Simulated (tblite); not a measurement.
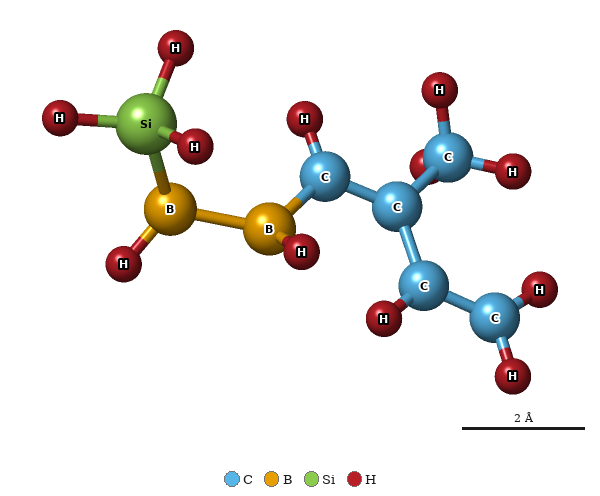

*The structure as given in the input (ball-and-stick view, seen at a tilt).*

Bond lengths as drawn: B–B 1.67 Å, B–C 1.58 Å, B–H 1.19 to 1.21 Å, B–Si 1.97 Å, C–C 1.31 to 1.48 Å, C–H 1.08 to 1.13 Å and H–Si 1.45 to 1.48 Å.

## Geometry relaxation of C5H12B2Si

- system: C5H12B2Si
- method: GFN2-xTB geometry optimisation, gas phase (tblite 0.8.0)

It belongs to a series of runs on one base structure; here: C replaced by Si.

## Input file
```
{"job": {"kind": "relax", "xc": "GFN2-xTB", "basis": "xTB"}, "charge": 0, "multiplicity": 1}
C     -2.986000     1.444000    -0.175800
C     -1.754100     1.033300    -0.346800
C     -1.294100    -0.321400     0.009800
C     -2.207000    -1.347500     0.565200
C     -0.034500    -0.684700    -0.172000
B      0.946800     0.392400    -0.782300
B      2.444000    -0.038500    -1.395300
Si     3.858800    -0.166400    -0.027900
H     -3.783000     0.826400     0.225900
H     -3.291400     2.464200    -0.441100
H     -1.044000     1.736300    -0.748600
H     -1.666900    -1.989300     1.327600
H     -3.067900    -0.879600     1.077000
H     -2.530600    -2.045000    -0.248600
H      0.305500    -1.674400     0.075100
H      0.934900     1.465600    -0.232100
H      2.784600     0.411400    -2.442800
H      3.503700    -1.363200     0.765300
H      5.170200    -0.322200    -0.618300
H      3.705800     1.069500     0.763100
```

The first line tells a small driver script what to run in tblite; the rest is the geometry in Å.

Launch command:
```bash
OMP_NUM_THREADS=1 python <driver script> task.json out
```

## Output
```
step      E/eV     max force
  0    -568.30724    2.438
  1    -568.58329    1.730
  2    -568.76340    0.968
  3    -568.84330    0.719
  4    -568.91069    0.660
  5    -568.93584    0.480
  6    -568.96124    0.413
  7    -568.97777    0.422
  8    -568.99045    0.295
  9    -568.99944    0.225
 10    -569.00719    0.186
 11    -569.01308    0.169
 12    -569.01788    0.152
 13    -569.02237    0.154
 14    -569.02691    0.155
 15    -569.03110    0.151
 16    -569.03433    0.120
 17    -569.03679    0.115
 18    -569.03923    0.128
 19    -569.04226    0.139
 20    -569.04637    0.163
 21    -569.05144    0.191
 22    -569.05656    0.198
 23    -569.06106    0.160
 24    -569.06521    0.170
 25    -569.06996    0.203
 26    -569.07643    0.214
 27    -569.08395    0.229
 28    -569.09017    0.186
 29    -569.09509    0.178
 30    -569.09966    0.145
 31    -569.10422    0.165
 32    -569.10861    0.155
 33    -569.11198    0.100
 34    -569.11435    0.103
 35    -569.11672    0.123
 36    -569.11949    0.133
 37    -569.12192    0.146
 38    -569.12371    0.083
 39    -569.12496    0.091
 40    -569.12595    0.092
 41    -569.12738    0.099
 42    -569.12902    0.096
 43    -569.13040    0.075
 44    -569.13142    0.061
 45    -569.13220    0.062
 46    -569.13290    0.063
 47    -569.13356    0.060
 48    -569.13427    0.064
 49    -569.13520    0.071
 50    -569.13646    0.090
 51    -569.13799    0.107
 52    -569.13966    0.107
 53    -569.14136    0.097
 54    -569.14268    0.089
 55    -569.14345    0.078
 56    -569.14415    0.062
 57    -569.14481    0.056
 58    -569.14544    0.045
 59    -569.14602    0.049
 60    -569.14662    0.047
 61    -569.14713    0.037
 62    -569.14754    0.042
 63    -569.14779    0.030
 64    -569.14795    0.026
 65    -569.14810    0.027
 66    -569.14826    0.044
 67    -569.14843    0.042
 68    -569.14857    0.022
 69    -569.14865    0.020
 70    -569.14873    0.019
 71    -569.14885    0.033
 72    -569.14900    0.036
 73    -569.14915    0.023
 74    -569.14924    0.018
 75    -569.14929    0.019
 76    -569.14936    0.022
 77    -569.14945    0.025
 78    -569.14955    0.026
 79    -569.14964    0.023
 80    -569.14972    0.019
 81    -569.14980    0.020
 82    -569.14987    0.023
 83    -569.14993    0.020
 84    -569.14998    0.016
 85    -569.15002    0.015
 86    -569.15008    0.017
 87    -569.15014    0.022
 88    -569.15020    0.024
 89    -569.15027    0.018
 90    -569.15035    0.018
 91    -569.15043    0.020
 92    -569.15053    0.023
 93    -569.15064    0.026
 94    -569.15076    0.023
 95    -569.15088    0.020
 96    -569.15099    0.020
 97    -569.15110    0.026
 98    -569.15123    0.031
 99    -569.15140    0.031
100    -569.15156    0.031
101    -569.15168    0.026
102    -569.15176    0.019
103    -569.15184    0.021
104    -569.15193    0.022
105    -569.15203    0.025
106    -569.15214    0.026
107    -569.15226    0.023
108    -569.15239    0.028
109    -569.15252    0.026
110    -569.15264    0.023
111    -569.15275    0.021
112    -569.15284    0.022
113    -569.15292    0.021
114    -569.15299    0.023
115    -569.15308    0.022
116    -569.15317    0.022
117    -569.15327    0.021
118    -569.15335    0.021
119    -569.15342    0.022
120    -569.15352    0.028
121    -569.15368    0.044
122    -569.15394    0.050
123    -569.15426    0.058
124    -569.15462    0.050
125    -569.15499    0.050
126    -569.15531    0.055
127    -569.15567    0.062
128    -569.15603    0.056
129    -569.15635    0.043
130    -569.15655    0.038
131    -569.15685    0.046
132    -569.15719    0.058
133    -569.15755    0.073
134    -569.15785    0.051
135    -569.15815    0.040
136    -569.15841    0.040
137    -569.15863    0.034
138    -569.15890    0.030
139    -569.15907    0.030
140    -569.15924    0.030
141    -569.15941    0.033
142    -569.15953    0.025
143    -569.15960    0.021
144    -569.15964    0.018
145    -569.15967    0.014
146    -569.15969    0.012
147    -569.15972    0.013
148    -569.15975    0.012
149    -569.15977    0.010
150    -569.15979    0.011
151    -569.15981    0.012
152    -569.15985    0.014
153    -569.15990    0.013
154    -569.15996    0.016
155    -569.16005    0.016
156    -569.16013    0.017
157    -569.16019    0.018
158    -569.16024    0.017
159    -569.16028    0.013
160    -569.16031    0.014
161    -569.16035    0.022
162    -569.16041    0.022
163    -569.16047    0.021
164    -569.16052    0.017
165    -569.16058    0.016
166    -569.16064    0.026
167    -569.16071    0.027
168    -569.16079    0.025
169    -569.16086    0.018
170    -569.16093    0.022
171    -569.16101    0.024
172    -569.16113    0.027
173    -569.16125    0.028
174    -569.16136    0.020
175    -569.16141    0.015
176    -569.16145    0.015
177    -569.16148    0.013
178    -569.16153    0.012
179    -569.16156    0.014
180    -569.16159    0.014
181    -569.16162    0.013
182    -569.16164    0.015
183    -569.16167    0.016
184    -569.16172    0.015
185    -569.16176    0.016
186    -569.16179    0.014
187    -569.16182    0.017
188    -569.16184    0.016
189    -569.16185    0.011
190    -569.16186    0.006
```

## Trajectory as extended XYZ (Å, eV, eV/Å), 5 of the 191 frames kept, from step=0 to step=190
```
20
Properties=species:S:1:pos:R:3:forces:R:3 step=0 energy=-568.30724
C    -2.9860    1.4440   -0.1758   -1.5640   0.9040   0.0650
C    -1.7541    1.0333   -0.3468    0.4380  -1.0220   0.2290
C    -1.2941   -0.3214    0.0098   -0.7280   0.3790   0.1190
C    -2.2070   -1.3475    0.5652   -0.7060  -1.0030   0.8300
C    -0.0345   -0.6847   -0.1720    1.5660   1.5570  -1.0320
B     0.9468    0.3924   -0.7823    1.7320  -1.2740   0.9920
B     2.4440   -0.0385   -1.3953   -0.9640   1.7950  -0.3220
Si    3.8588   -0.1664   -0.0279   -1.1870  -0.3470  -0.2660
H    -3.7830    0.8264    0.2259    0.1660   0.1420  -0.1690
H    -3.2914    2.4642   -0.4411    0.1560  -0.5260   0.1590
H    -1.0440    1.7363   -0.7486    0.1460  -0.2380  -0.0500
H    -1.6669   -1.9893    1.3276   -0.5560   0.7250  -0.8100
H    -3.0679   -0.8796    1.0770    0.2900  -0.5450  -0.3820
H    -2.5306   -2.0450   -0.2486   -0.0620   0.6380   0.6870
H     0.3055   -1.6744    0.0751   -0.0510  -0.1680   0.0010
H     0.9349    1.4656   -0.2321   -0.0190  -0.4100  -0.5850
H     2.7846    0.4114   -2.4428    0.0460  -0.5610   0.0390
H     3.5037   -1.3632    0.7653    0.4010   0.1310   0.2500
H     5.1702   -0.3222   -0.6183    0.5250   0.0120   0.1320
H     3.7058    1.0695    0.7631    0.3700  -0.1870   0.1130
20
Properties=species:S:1:pos:R:3:forces:R:3 step=48 energy=-569.13427
C    -3.2775    1.3156   -0.2230    0.0320   0.0100   0.0060
C    -1.9729    1.0620   -0.2966    0.0280  -0.0210  -0.0150
C    -1.3284   -0.1977    0.0265   -0.0020  -0.0190   0.0120
C    -2.2043   -1.3030    0.5430   -0.0020  -0.0030   0.0160
C    -0.0005   -0.3985   -0.1420    0.0000   0.0050   0.0010
B     1.0875    0.5755   -0.6576    0.0260  -0.0280  -0.0350
B     2.5101    0.0861   -1.2361    0.0370  -0.0140   0.0030
Si    4.0308   -0.2566   -0.0238   -0.0400  -0.0050   0.0160
H    -4.0048    0.5796    0.0778    0.0150   0.0350  -0.0340
H    -3.6640    2.2912   -0.4673   -0.0280  -0.0250  -0.0070
H    -1.3062    1.8463   -0.6251   -0.0080   0.0120   0.0070
H    -1.6082   -2.1085    0.9646    0.0190  -0.0160  -0.0170
H    -2.8728   -0.9262    1.3136   -0.0160  -0.0240   0.0270
H    -2.8116   -1.7138   -0.2642   -0.0190   0.0290   0.0030
H     0.3353   -1.4045    0.1040   -0.0010   0.0270   0.0220
H     0.8800    1.7349   -0.5844   -0.0230   0.0200   0.0560
H     2.7449   -0.0621   -2.3782   -0.0060  -0.0170  -0.0210
H     3.8460   -1.4712    0.7981   -0.0060   0.0290  -0.0560
H     5.3253   -0.4558   -0.7042   -0.0090  -0.0020   0.0300
H     4.2860    0.8176    0.9525    0.0030   0.0070  -0.0140
20
Properties=species:S:1:pos:R:3:forces:R:3 step=95 energy=-569.15088
C    -3.2534    1.2873   -0.3189    0.0060   0.0000   0.0090
C    -1.9447    1.0471   -0.3108    0.0040   0.0060   0.0100
C    -1.3035   -0.2010    0.0614   -0.0060  -0.0020  -0.0010
C    -2.1866   -1.2987    0.5810   -0.0040  -0.0060   0.0010
C     0.0296   -0.3853   -0.0691   -0.0070   0.0070   0.0040
B     1.0970    0.5975   -0.6111   -0.0070  -0.0110  -0.0040
B     2.4750    0.1126   -1.2841    0.0060   0.0170  -0.0050
Si    3.9735   -0.2604   -0.0582    0.0120   0.0130   0.0010
H    -3.9914    0.5450   -0.0667    0.0110  -0.0160  -0.0040
H    -3.6382    2.2560   -0.5904   -0.0060  -0.0050  -0.0070
H    -1.2698    1.8413   -0.5963    0.0060   0.0020  -0.0140
H    -1.5986   -2.1695    0.8614   -0.0090   0.0000   0.0090
H    -2.7404   -0.9547    1.4539   -0.0040  -0.0040  -0.0090
H    -2.9075   -1.5995   -0.1793    0.0020   0.0040   0.0090
H     0.3850   -1.3743    0.2135   -0.0080   0.0110  -0.0080
H     0.9142    1.7503   -0.4342    0.0090   0.0150   0.0090
H     2.6972   -0.0227   -2.4295   -0.0100  -0.0040   0.0020
H     3.7597   -1.5029    0.7059   -0.0020  -0.0140   0.0070
H     5.2849   -0.4410   -0.7054    0.0170  -0.0060  -0.0060
H     4.2128    0.7835    0.9542   -0.0090  -0.0080  -0.0010
20
Properties=species:S:1:pos:R:3:forces:R:3 step=142 energy=-569.15953
C    -3.2619    1.1748   -0.5518    0.0060  -0.0020   0.0000
C    -1.9483    1.0102   -0.4204    0.0010  -0.0030   0.0080
C    -1.2841   -0.1548    0.1384    0.0090   0.0120  -0.0070
C    -2.1487   -1.2555    0.6849    0.0100   0.0210  -0.0100
C     0.0611   -0.2533    0.1357   -0.0040  -0.0050  -0.0040
B     1.1121    0.7638   -0.3799   -0.0020  -0.0050  -0.0010
B     2.4071    0.2828   -1.2050   -0.0090   0.0090   0.0080
Si    3.9527   -0.3848   -0.1801   -0.0200   0.0000   0.0030
H    -3.9770    0.4220   -0.2664    0.0050   0.0070  -0.0030
H    -3.6721    2.0813   -0.9648   -0.0030  -0.0140   0.0000
H    -1.2848    1.7978   -0.7531    0.0040  -0.0120   0.0180
H    -1.5421   -2.0518    1.1093    0.0040   0.0000   0.0030
H    -2.8046   -0.8652    1.4617   -0.0100  -0.0020   0.0040
H    -2.7721   -1.6781   -0.1025   -0.0060  -0.0010  -0.0040
H     0.4645   -1.1892    0.5166   -0.0120   0.0040   0.0080
H     0.9680    1.8921   -0.0630   -0.0020  -0.0030  -0.0040
H     2.5116    0.2628   -2.3744    0.0080  -0.0040  -0.0060
H     3.7280   -1.7831    0.2353    0.0040  -0.0010  -0.0010
H     5.2325   -0.4042   -0.9080    0.0220   0.0030  -0.0100
H     4.2532    0.3430    1.0652   -0.0060  -0.0020  -0.0010
20
Properties=species:S:1:pos:R:3:forces:R:3 step=190 energy=-569.16186
C    -3.2412    1.1481   -0.6300    0.0020  -0.0020  -0.0010
C    -1.9385    1.0242   -0.3928   -0.0010   0.0000  -0.0010
C    -1.2823   -0.1344    0.1868   -0.0010  -0.0010   0.0000
C    -2.1535   -1.2322    0.7274   -0.0030  -0.0010  -0.0010
C     0.0623   -0.2340    0.1975   -0.0010  -0.0010   0.0020
B     1.1100    0.7736   -0.3417   -0.0010  -0.0010   0.0010
B     2.3779    0.2770   -1.1979   -0.0010   0.0020   0.0000
Si    3.9486   -0.4027   -0.2224    0.0060  -0.0010  -0.0020
H    -3.9482    0.3618   -0.4271    0.0000   0.0030   0.0040
H    -3.6494    2.0487   -1.0571   -0.0010   0.0000   0.0030
H    -1.2752    1.8393   -0.6508   -0.0010  -0.0020  -0.0030
H    -1.5555   -1.9920    1.2253   -0.0030   0.0010  -0.0010
H    -2.8717   -0.8290    1.4401    0.0030   0.0020   0.0000
H    -2.7113   -1.7076   -0.0796   -0.0010   0.0010   0.0000
H     0.4612   -1.1656    0.5927    0.0010   0.0020   0.0030
H     0.9797    1.9044   -0.0282    0.0010  -0.0020  -0.0020
H     2.4489    0.2464   -2.3699    0.0020  -0.0010  -0.0010
H     3.8040   -1.8487    0.0346    0.0010  -0.0020  -0.0020
H     5.2335   -0.2625   -0.9305    0.0010   0.0040   0.0020
H     4.1956    0.1958    1.1010   -0.0030  -0.0010   0.0010
```

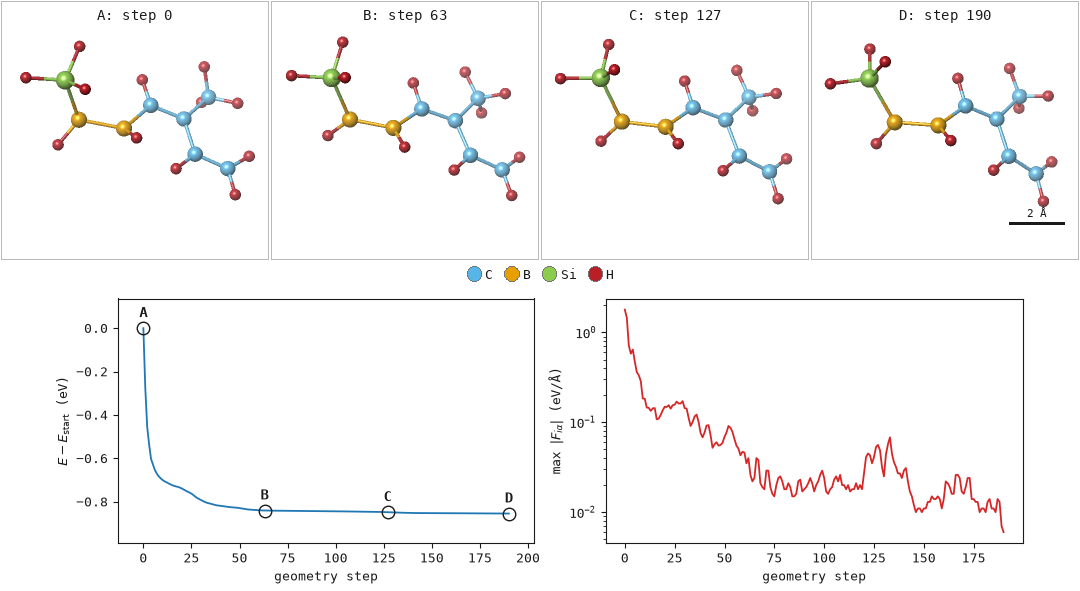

*Frames of the relaxation (ball-and-stick view, seen at a tilt) above the curves, on which the letters mark them (steps are counted from 0).*

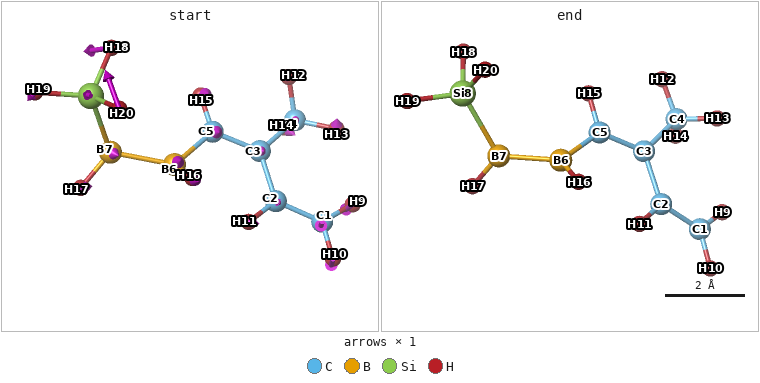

*Before (left) and after (right) the relaxation, at one scale (ball-and-stick view, seen at a tilt). The pink arrows give the displacements, at true length.*

H20 moves most after the best rigid fit: 1.10 Å. Largest moves by element: H 1.10 Å, B 0.62 Å, C 0.58 Å, Si 0.32 Å. Among the contacts that change: B6–B7 1.674 → 1.608 Å, C4–H12 1.134 → 1.088 Å, C4–H14 1.120 → 1.090 Å, C5–B6 1.580 → 1.550 Å. Among the angles that change: B7–Si8–H20 104.1° → 116.0°, C3–C5–B6 117.2° → 128.5°, H19–Si8–H20 113.8° → 104.3°. Over 190 geometry steps the energy falls by 0.855 eV. Largest force component: 1.8 eV/Å at the start, 0.006 eV/Å at the end. (Atoms are counted from 1 in the order of the input.)

## Results in brief

| quantity | value |
| --- | --- |
| outcome | converged |
| total energy | −569.1619 eV |
| hardware | 1 CPU thread, shared host |
| wall time | 2.4 s |
| peak memory | 0.18 GiB |

Hardware used: one thread of Arm Neoverse N1. The machine was shared with other jobs.
